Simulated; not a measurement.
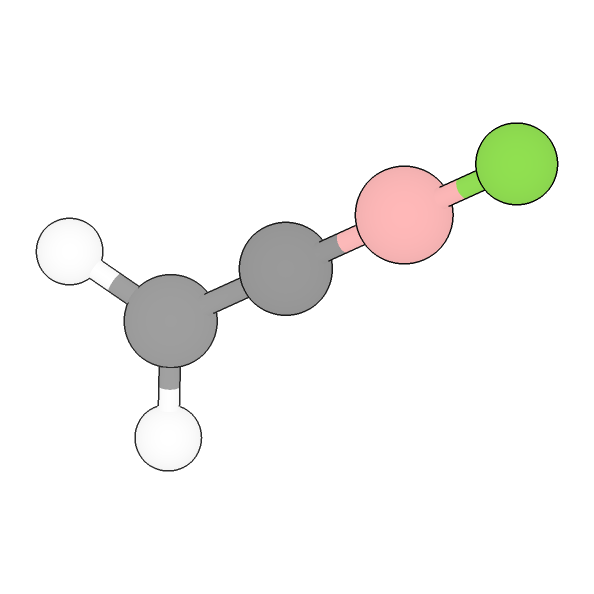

Colours: boron pink, carbon grey, fluorine green, hydrogen white.

The computed structure is the end point of a PBE-D4/def2-SVP optimisation. No frequency run is at hand to confirm it as a minimum.

**Which formula does it have?**

C2H2BF, 6 atoms: 2 carbon, 2 hydrogen, 1 boron and 1 fluorine.

**How many bonds of each kind are drawn?**

2 C–H, 1 C–B, 1 C–C, 1 B–F. Sticks follow a distance rule.

The calculation behind this (6 atoms in its input) took 32 s of wall time on 2 threads of Intel Xeon Platinum 8259CL. The host was shared, so the time is rough. The program was a development build.
